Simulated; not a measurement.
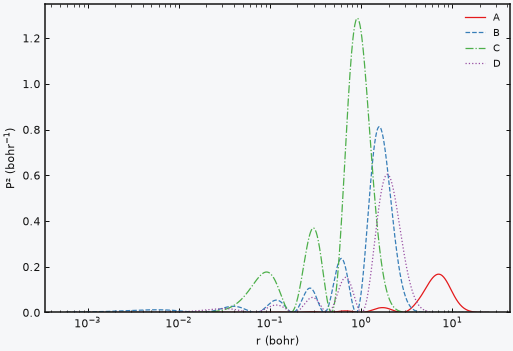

A free Fr atom; electrons: [Rn] 7p1 (high spin). Level of theory: scalar-relativistic Kohn-Sham, PBEsol, spin-polarised, spherical densities, point nucleus. Computed with the in-house radial solver.

The plot shows the radial probability densities P² of 5d up, 7p up, 6s up and 6p up.

Question: Which curve belongs to which orbital?

Answer: A is 7p up; B is 6s up; C is 5d up; D is 6p up. 5d up: outer maximum at 0.907 bohr, ⟨r⟩ = 1.03 bohr, 2 nodes, eigenvalue −59.1 eV; 6s up: outer maximum at 1.58 bohr, ⟨r⟩ = 1.76 bohr, 5 nodes, eigenvalue −30.0 eV; 6p up: outer maximum at 1.94 bohr, ⟨r⟩ = 2.24 bohr, 4 nodes, eigenvalue −13.7 eV; 7p up: outer maximum at 7.06 bohr, ⟨r⟩ = 7.90 bohr, 5 nodes, eigenvalue −1.39 eV.

The run behind this took 0.47 s of wall time on one thread (processor not recorded).
